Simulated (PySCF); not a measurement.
C5H10 (SMILES [CH2][CH+]C(C)C) (charge +1, doublet)

```xyz
15

C     2.1801    0.1015   -0.1793
C     1.0547   -0.6219   -0.0865
C    -0.2903   -0.1063    0.2870
C    -0.5708    1.3487   -0.0044
C    -1.4417   -1.0365   -0.0255
H     2.2712    1.1096    0.1989
H     3.0647   -0.2971   -0.6542
H     1.0874   -1.6884   -0.2867
H    -0.1748   -0.1775    1.3990
H     0.2092    2.0059    0.3751
H    -1.5282    1.6489    0.4157
H    -0.6311    1.5179   -1.0820
H    -1.6336   -1.0361   -1.1018
H    -2.3636   -0.6993    0.4459
H    -1.2376   -2.0613    0.2770
```

Geometry: GFN2-xTB.

These are results of PySCF 2.14.0, density-fitted response routines, UKS B3LYP, pcH-1 on C H, non-relativistic, mean-field spin-orbit, GIAO, not measurements.

### What can the converged electron density, electron localisation function and spin density tell about the bonding?

C–C (1.34 Å): ρ is about 2.3 e/Å³ halfway; the ELF peaks at about 0.95 between the atoms; a multiple bond.
C–H (1.08 Å): the density is about 2.1 e/Å³ at the midpoint; the ELF climbs to about 1 towards the hydrogen, as it does in any bond to H: a covalent bond by its length.
C–C (1.49 Å): ρ at the midpoint is about 1.8 e/Å³; the ELF peaks at about 0.95 between the atoms (a shared electron pair).
The unpaired spin (1 electron) lies mostly on C1 (about 0.4), C2 (about 0.2), C3 (about 0.1) and H9 (about 0.1), in electrons by Hirshfeld's partition.

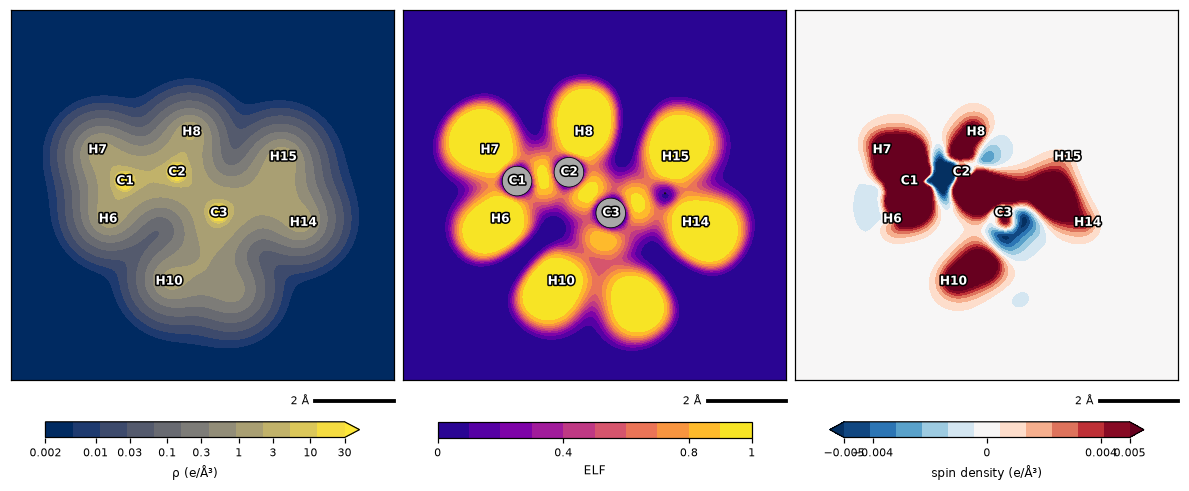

Computed electron density, electron localisation function and spin density on the plane of atoms C1, C2 and C3, in this order. Grey discs cover the atomic cores in the ELF map. 

Timing: the PySCF run behind this (15 atoms in its input) took 30 s (wall time) on one thread of Arm Neoverse V2, with a peak memory of 0.81 GiB. The host was shared, so the time is rough.
